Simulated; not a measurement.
# CoHg3: one candidate structure

Where does CoHg3 go from the start given, Cu3Au (L1_2) type (Pm-3m, No. 221)?

Program: an electronic-structure code. Level of theory: DFT PBE, scalar-relativistic, plane waves, PAW. These are calculated values, not measurements.

### 1 The system as given

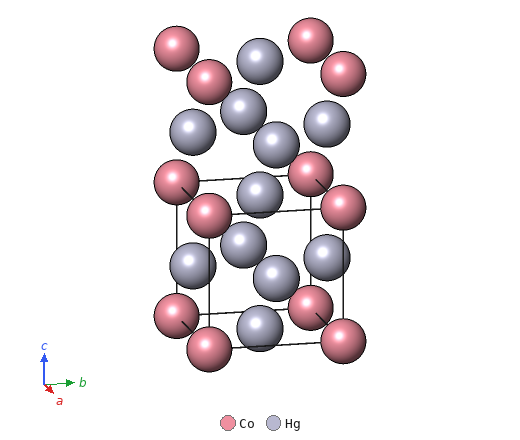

The starting structure, seen slightly off an axis (cobalt pink, mercury light grey). 1×1×2 cells are drawn. Atoms on the faces are drawn again on the opposite ones.

Coordinates:

```cif
data_structure
_symmetry_space_group_name_H-M 'Pm-3m'
_symmetry_Int_Tables_number 221
_cell_length_a 4.3676
_cell_length_b 4.3676
_cell_length_c 4.3676
_cell_angle_alpha 90.000
_cell_angle_beta 90.000
_cell_angle_gamma 90.000
_cell_volume 83.31
loop_
_atom_site_label
_atom_site_type_symbol
_atom_site_symmetry_multiplicity
_atom_site_Wyckoff_symbol
_atom_site_fract_x
_atom_site_fract_y
_atom_site_fract_z
_atom_site_occupancy
Co1 Co 1 a 0.00000 0.00000 0.00000 1
Hg1 Hg 3 c 0.00000 0.50000 0.50000 1
```

This is candidate A: Cu3Au (L1_2) type (Pm-3m, No. 221).

### 2 A first look at the start (candidate A)

Input file input.yaml:

```yaml
crystal:
  lattice:
    - [4.3675622198, 0.0, 0.0]
    - [0.0, 4.3675622198, 0.0]
    - [0.0, 0.0, 4.3675622198]
  atoms:
    - { symbol: Co, position: [0.0, 0.0, 0.0], spin: 3.0 }
    - { symbol: Hg, position: [0.0, 0.5, 0.5] }
    - { symbol: Hg, position: [0.5, 0.0, 0.5] }
    - { symbol: Hg, position: [0.5, 0.5, 0.0] }
basis:
  ecutwfc: 420
kpoints:
  mp_grid: { grid: [4, 4, 4] }
hamiltonian:
  xc: pbe
scf:
  occupations: { method: gaussian, width: 0.1 }
  lower_state_search: "off"
output:
  forces: true
  stress: true
  eigenvalues: true
  populations: true
magnetization:
  spin_polarized: true
```

Launch:

```
> dft run input.yaml --threads 1 --pin off --max-ram 2560MiB --backend cpu --events-out ev --progress --plain --runs-dir out
```

Log:

```text
Warning: RAYON_NUM_THREADS=1 ignored (pool sized by the plan → 1); use --threads N
Engine: dft, x86_64-unknown-linux-gnu
Pseudopotentials: kind: paw
Pseudopotential: Co, paw, valence charge 17, recommended cutoff 420 eV (normal), Co.paw
Pseudopotential: Hg, paw, valence charge 20, recommended cutoff 420 eV (normal), Hg.paw
Functional definition: PBE
  parameter kappa = 0.804
  parameter beta = 0.06672455060314922
  exchange = pbe_x(kappa = kappa, mu = beta*pi^2/3)
  correlation = pbe_c(beta = beta)
Crystal: 4 atoms, lattice volume = 83.314 Å³
Basis set: ecut = 420 eV, 1647 PW (Γ), exchange–correlation on 60×60×60 points (8 copies of the dense FFT grid, shifted against one another)
Bands: 48, of which v1, the nominal top of the filled ones, is band 39 counted from 1 (38 counted from 0)
Symmetry: 48 space group operations
Space group: Pm-3m (ITA 221), of the structure as read, at distance tolerance 4.4e-5 Å
Magnetic group: BNS 221.92 (UNI 1594), of the structure as read, at distance tolerance 4.4e-5 Å
k-points: 10 of 64
Non-local potential: Co, projectors of the file, l = 0: 3, l = 1: 2, l = 2: 3, l = 3: 1
Non-local potential: Hg, projectors of the file, l = 0: 3, l = 1: 2, l = 2: 2, l = 3: 1
PAW form: soft (Blöchl's): semilocal exchange-correlation on the pseudo side does not see the compensation charge
PAW one-centre angular grid: Co, 590 points (default); XC on 64 Gauss nodes
PAW one-centre angular grid: Hg, 590 points (default); XC on 64 Gauss nodes
Initial density: superposition of atomic densities (chi_scale 0.1, normalization cell)
Starting moments: Σ|m| = 3 μB on 1 of 4 sites
Initial wavefunctions: pseudopotential atomic-orbital guess
Functional: x = pbe(κ = 0.804, μ = 0.2195149727645171), c = pbe(β = 0.06672455060314922)
SCF iter   1: F=—  HF=-46568.825729 eV  |F-HF|=—  |Δ(HF+E_count)|=         —  Δρ=2.51e-1 (↑2.87e-2 ↓2.51e-1)  dr2=5.32e1  dr2_m=1.25e1  M=0.231 μB ∫|m|=0.491 μB  β_m=0.30  ethr=3.10e-3  ⟨swp⟩=6.5  Hψ=3336  notcnv=0  defer=5
preconditioner: auto → Resta (q_TF=auto, 2.693 Å⁻¹)  ε∞=7.7  [insulator: Δε(μ)=0.147 eV  Ē_g=10.526 eV  σ=0.100 eV  W_gap=0.69  n_scr=26 (ndim 8)  ℏωp=27.3 eV  f_vac=0.000  D(μ)=1.79/eV (n_scr^D=6)  ε∞_Penn≈7.7]
spin=Collinear: Resta preconditioning applied to the charge; magnetization (m = ρ↑ − ρ↓) channel mixes plain (no charge-response kernel on spin).
SCF iter   2: F=—  HF=-46568.560382 eV  |F-HF|=—  |Δ(HF+E_count)|=   2.65e-1  Δρ=1.80e-1 (↑1.22e-1 ↓1.80e-1)  dr2=5.47e1  dr2_m=7.23e-1  M=3.693 μB ∫|m|=3.969 μB  β_m=0.30  ethr=3.10e-3  ⟨swp⟩=3.1  Hψ=2120  notcnv=0  defer=79
preconditioner: auto → Kerker (q_TF=auto, 2.693 Å⁻¹)  [metal: Δε(μ)=0.041 eV  Ē_g=10.795 eV  σ=0.100 eV  W_gap=0.22  n_scr=26 (ndim 8)  ℏωp=27.3 eV  f_vac=0.000  D(μ)=2.93/eV (n_scr^D=26)]
spin=Collinear: Kerker preconditioning applied to the charge; magnetization (m = ρ↑ − ρ↓) channel mixes plain (no charge-response kernel on spin).
SCF iter   3: F=—  HF=-46564.564355 eV  |F-HF|=—  |Δ(HF+E_count)|=    4.00e0  Δρ=7.24e-2 (↑5.37e-2 ↓7.24e-2)  dr2=1.81e0  dr2_m=2.93e0  M=1.721 μB ∫|m|=1.983 μB  β_m=0.30  ethr=3.10e-3  ⟨swp⟩=3.0  Hψ=2045  notcnv=0  defer=64
Mixer restart at iter 3: flushing history
spin-set hold released at iteration 3 (the charge has settled, or the pull on large starting moments outlasts its swing): the magnetisation degrees of freedom join the quasi-Newton model from the next iteration; the mixer history was flushed
SCF iter   4: F=—  HF=-46564.579201 eV  |F-HF|=—  |Δ(HF+E_count)|=   1.48e-2  Δρ=4.55e-2 (↑4.55e-2 ↓3.15e-2)  dr2=5.25e-1  dr2_m=1.05e0  M=1.781 μB ∫|m|=2.149 μB  β_m=0.49  ethr=2.35e-3  ⟨swp⟩=2.1  Hψ=1220  notcnv=0  defer=65
SCF iter   5: F=—  HF=-46565.032013 eV  |F-HF|=—  |Δ(HF+E_count)|=   4.53e-1  Δρ=9.41e-2 (↑7.14e-3 ↓9.41e-2)  dr2=7.08e0  dr2_m=1.68e0  M=1.157 μB ∫|m|=1.452 μB  β_m=0.23  ethr=6.82e-4  ⟨swp⟩=2.1  Hψ=1840  notcnv=0  defer=66  recentre
SCF iter   6: F=—  HF=-46564.583850 eV  |F-HF|=—  |Δ(HF+E_count)|=   4.48e-1  Δρ=2.15e-2 (↑2.15e-2 ↓6.00e-3)  dr2=2.71e-1  dr2_m=7.37e-2  M=1.754 μB ∫|m|=2.119 μB  β_m=0.69  ethr=6.82e-4  ⟨swp⟩=2.7  Hψ=1871  notcnv=0  defer=66
SCF iter   7: F=—  HF=-46564.569935 eV  |F-HF|=—  |Δ(HF+E_count)|=   1.39e-2  Δρ=3.15e-3 (↑2.97e-3 ↓3.15e-3)  dr2=1.04e-2  dr2_m=5.23e-3  M=1.512 μB ∫|m|=1.924 μB  β_m=0.84  ethr=3.52e-4  ⟨swp⟩=2.1  Hψ=1949  notcnv=0  defer=61
SCF iter   8: F=—  HF=-46564.574745 eV  |F-HF|=—  |Δ(HF+E_count)|=   4.81e-3  Δρ=2.98e-3 (↑1.21e-3 ↓2.98e-3)  dr2=8.87e-3  dr2_m=1.01e-3  M=1.443 μB ∫|m|=1.891 μB  β_m=0.92  ethr=1.36e-5  ⟨swp⟩=2.0  Hψ=1612  notcnv=0  defer=61
SCF iter   9: F=—  HF=-46564.578616 eV  |F-HF|=—  |Δ(HF+E_count)|=   3.87e-3  Δρ=3.24e-3 (↑8.05e-4 ↓3.24e-3)  dr2=1.08e-2  dr2_m=1.22e-3  M=1.429 μB ∫|m|=1.897 μB  β_m=0.89  ethr=1.15e-5  ⟨swp⟩=2.0  Hψ=976  notcnv=0  defer=61
SCF iter  10: F=—  HF=-46564.579219 eV  |F-HF|=—  |Δ(HF+E_count)|=   6.03e-4  Δρ=2.50e-3 (↑9.21e-4 ↓2.50e-3)  dr2=8.29e-3  dr2_m=5.13e-4  M=1.461 μB ∫|m|=1.938 μB  β_m=0.95  ethr=1.15e-5  ⟨swp⟩=2.0  Hψ=1064  notcnv=0  defer=61
SCF iter  11: F=—  HF=-46564.579068 eV  |F-HF|=—  |Δ(HF+E_count)|=   1.50e-4  Δρ=1.91e-3 (↑6.39e-4 ↓1.91e-3)  dr2=4.39e-3  dr2_m=3.20e-4  M=1.458 μB ∫|m|=1.929 μB  β_m=0.59  ethr=1.08e-5  ⟨swp⟩=1.0  Hψ=995  notcnv=0  defer=61
SCF iter  12: F=—  HF=-46564.578775 eV  |F-HF|=—  |Δ(HF+E_count)|=   2.93e-4  Δρ=2.03e-4 (↑6.59e-5 ↓2.03e-4)  dr2=4.92e-5  dr2_m=5.61e-6  M=1.446 μB ∫|m|=1.917 μB  β_m=0.77  ethr=5.70e-6  ⟨swp⟩=1.4  Hψ=911  notcnv=0  defer=61
SCF iter  13: F=—  HF=-46564.578800 eV  |F-HF|=—  |Δ(HF+E_count)|=   2.46e-5  Δρ=3.19e-5 (↑2.68e-5 ↓3.19e-5)  dr2=1.63e-6  dr2_m=4.26e-7  M=1.445 μB ∫|m|=1.916 μB  β_m=0.88  ethr=6.39e-8  ⟨swp⟩=1.5  Hψ=956  notcnv=0  defer=61
SCF iter  14: F=—  HF=-46564.578801 eV  |F-HF|=—  |Δ(HF+E_count)|=   7.20e-7  Δρ=1.24e-5 (↑1.24e-5 ↓9.49e-6)  dr2=4.30e-7  dr2_m=8.64e-9  M=1.444 μB ∫|m|=1.916 μB  β_m=0.94  ethr=2.11e-9  ⟨swp⟩=2.0  Hψ=1613  notcnv=0  defer=61
SCF iter  15: F=-46564.578801 eV  HF=-46564.578801 eV  |F-HF|=2.13e-8  |Δ(HF+E_count)|=   6.48e-8  Δρ=5.19e-6 (↑2.27e-6 ↓5.19e-6)  dr2=4.47e-8  dr2_m=4.04e-9  M=1.444 μB ∫|m|=1.916 μB  ethr=1.30e-10  ⟨swp⟩=8.6  Hψ=4089  notcnv=0
SCF 1 converged in 15 iterations: F = -46564.578801 eV  dr2 = 4.47e-8
SCF converged after 15 iterations
Magnetization: 1.4444 μB (39.2222 up, 37.7778 down)
Absolute magnetization: 1.9218 μB (∫|ρ↑−ρ↓|, with the PAW one-centre terms)
Spin contamination: 0.1554 ħ² per cell (⟨S²⟩ above its minimum at these occupations)
Per-site moments (μB) at R_I (Å): [(1.6499368445585993, 1.2739373059358345), (-0.017678521269736163, 1.2739373059358345), (-0.017678521269735438, 1.2739373059358345), (-0.017678521269735726, 1.2739373059358345)]
Free energy (F): -46564.578801 eV
Harris-Foulkes:  -46564.578801 eV  (|F-HF|=2.13e-8)
Internal energy: -46564.565461 eV  (E = F + TS)
E sigma→0 (E₀):  -46564.572131 eV
Entropy (-TS):   -0.013340 eV (-3.335 meV/atom)
Fermi energy:    15.312693 eV
--- Per-component energies (eV) ---
  E_band       = -1446.452311
  E_kinetic    = 2256.484311
  E_local      = -10635.714162  (includes V_loc(G=0)·N_el)
  E_nonlocal   = 684.327692
  E_hartree    = 4529.789125
  E_xc         = -816.432031
  E_vxc        = -986.970376  (∫ρ·V_xc dr)
  E_paw        = -31355.034414  (= ΣΔE_a)
  E_vpaw       = -1824.155268  (= ΣTr[D̂ρ^β])
  E_aug_tail   = 0.002842  (compensation charges beyond the density's cutoff)
  E_ewald      = -11227.988824
  E_smearing   = -0.013340  (= −TS)
  E_closure    = 0.000000  (closes the sum)
  Σ components = -46564.578801   (vs F -46564.578801, Δ=0.00e0)
--- Forces (eV/Å), atoms counted from 1 ---
  atom   1  Co    -0.00000000     0.00000000    -0.00000000
  atom   2  Hg     0.00000000    -0.00000000    -0.00000000
  atom   3  Hg     0.00000000    -0.00000000    -0.00000000
  atom   4  Hg    -0.00000000     0.00000000     0.00000000
  max |Σ_I F_I| component: 6.55e-29 eV/Å
--- Stress (GPa, compression-positive) ---
       -3.651411       0.000000       0.000000
       -0.000000      -3.651411       0.000000
       -0.000000       0.000000      -3.651411
  P = ⅓ Tr σ = -3.6514 GPa (-36.514 kbar)
--- Band table (eV; the first three rows and the last of 20) ---
  k-point 0 ↑: bands = ["-99.9058", "-99.9035", "-99.9035", "-79.9945", "-48.3748", "-48.3748", "-48.3748", "-48.3317", "-48.3317", "-48.3317", "-48.3248", "-48.3248", "-48.3248", "-43.3199", "-43.3199", "-43.3199", "5.7866", "6.8352", "7.0141", "7.0141", "7.0141", "7.3364", "7.3364", "8.3795", "8.3795", "8.3795", "8.8243", "8.8243", "9.2604", "9.4309", "9.4309", "9.4309", "13.5888", "13.5888", "13.6669", "13.6669", "13.6669", "15.1430", "15.1430", "15.1430", "16.5791", "16.5791", "18.8245", "22.8336", "22.8336", "22.8336", "23.0087", "23.0087"]
  k-point 1 ↑: bands = ["-99.9055", "-99.9038", "-99.9035", "-79.9945", "-48.3723", "-48.3723", "-48.3699", "-48.3326", "-48.3326", "-48.3318", "-48.3299", "-48.3264", "-48.3264", "-43.3200", "-43.3199", "-43.3199", "6.2845", "7.0882", "7.0993", "7.2420", "7.2420", "7.4398", "7.6015", "8.2912", "8.3517", "8.3517", "8.6138", "8.8288", "8.9573", "8.9573", "9.0648", "9.4312", "11.6102", "13.4080", "13.4080", "13.6180", "13.6577", "13.9519", "16.3023", "16.3023", "16.4154", "17.9438", "21.3833", "21.3833", "21.5128", "21.5904", "21.7762", "23.8163"]
  k-point 2 ↑: bands = ["-99.9051", "-99.9043", "-99.9035", "-79.9945", "-48.3694", "-48.3694", "-48.3631", "-48.3368", "-48.3342", "-48.3342", "-48.3318", "-48.3277", "-48.3277", "-43.3200", "-43.3199", "-43.3199", "6.9342", "7.1750", "7.3294", "7.7415", "7.7415", "7.9870", "8.0176", "8.0438", "8.0438", "8.1903", "8.5305", "8.5305", "8.6661", "8.7999", "8.8866", "8.9754", "9.4315", "13.2506", "13.2506", "13.6487", "13.6540", "13.8757", "16.2221", "18.0004", "18.3919", "18.3919", "19.0072", "19.0072", "20.7577", "21.0598", "25.9183", "25.9183"]
  k-point 9 ↓: bands = ["-99.9047", "-99.9047", "-99.9047", "-78.1143", "-48.3980", "-48.3510", "-48.3510", "-48.3510", "-48.3452", "-48.3452", "-48.3160", "-48.3160", "-48.3160", "-41.4797", "-41.4797", "-41.4797", "6.8899", "6.8899", "6.8899", "7.0196", "7.7809", "7.7809", "7.7809", "8.3799", "8.3799", "8.3799", "8.6263", "8.6263", "9.2673", "9.2673", "9.2673", "13.0185", "13.0185", "13.0185", "13.0938", "13.6520", "13.6520", "13.6520", "15.1397", "15.1397", "16.1765", "16.1765", "16.1765", "17.1049", "28.0536", "28.3071", "28.3071", "28.3071"]
--- Löwdin populations: 4 sites ---
  site symbol       q [e]    m [muB]
     0     Co     17.0207     1.6192
     1     Hg     19.5249     0.0300
     2     Hg     19.5249     0.0300
     3     Hg     19.5249     0.0300
  spilling = 0.018241 (of n_electrons = 77.000000)
```

Wall time 5.7 s (1 thread of Intel Xeon Platinum 8488C (Sapphire Rapids), shared host); peak memory 0.4 GiB.

Site by site:

| atom | moment in the atom's sphere (μB) | Löwdin electrons |
| --- | --- | --- |
| Co1 | 1.65 | 17.02 |
| Hg2 | -0.02 | 19.52 |
| Hg3 | -0.02 | 19.52 |
| Hg4 | -0.02 | 19.52 |

The Löwdin counts miss 1.41 of the 77 electrons, which the atomic orbitals do not span, so they are no charges.

The probe gives pressure -3.7 GPa, largest force 0.00 eV/Å, gap on this mesh none (metal). By this gap the next run takes a mesh of 10×10×10.

(Continued in part 2 of 3.)
